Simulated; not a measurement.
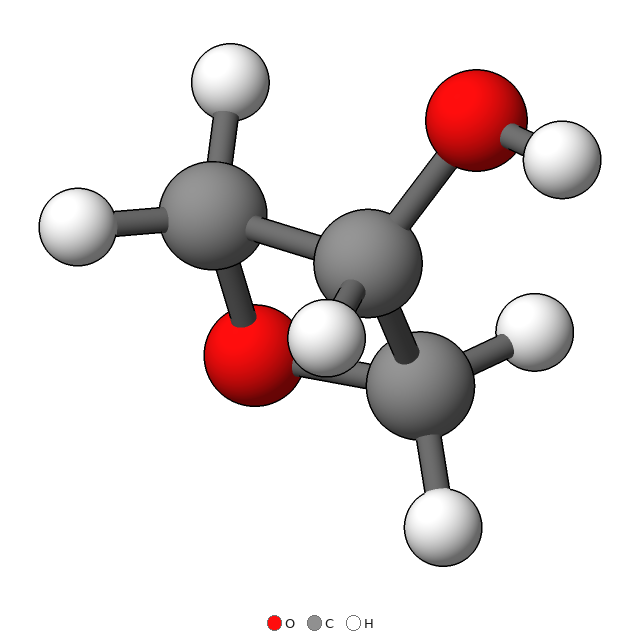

Simulated data, not a measurement (program: the program).

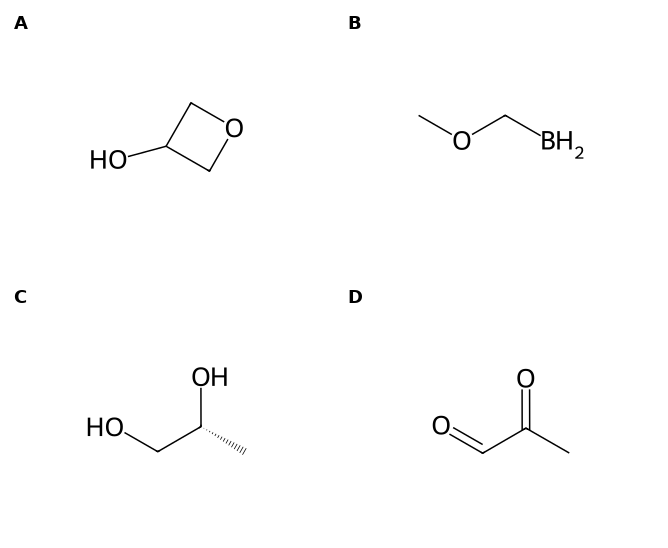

**Which structural formula matches the 3D model?**

A, `OC1COC1`.

Run times: 4 timed runs behind this (inputs of 9 to 13 atoms) took 4 to 23 s of wall time each, on 2 to 4 threads of various Arm Neoverse and Intel Xeon processors. The hosts were shared with other jobs. The program was a development build.
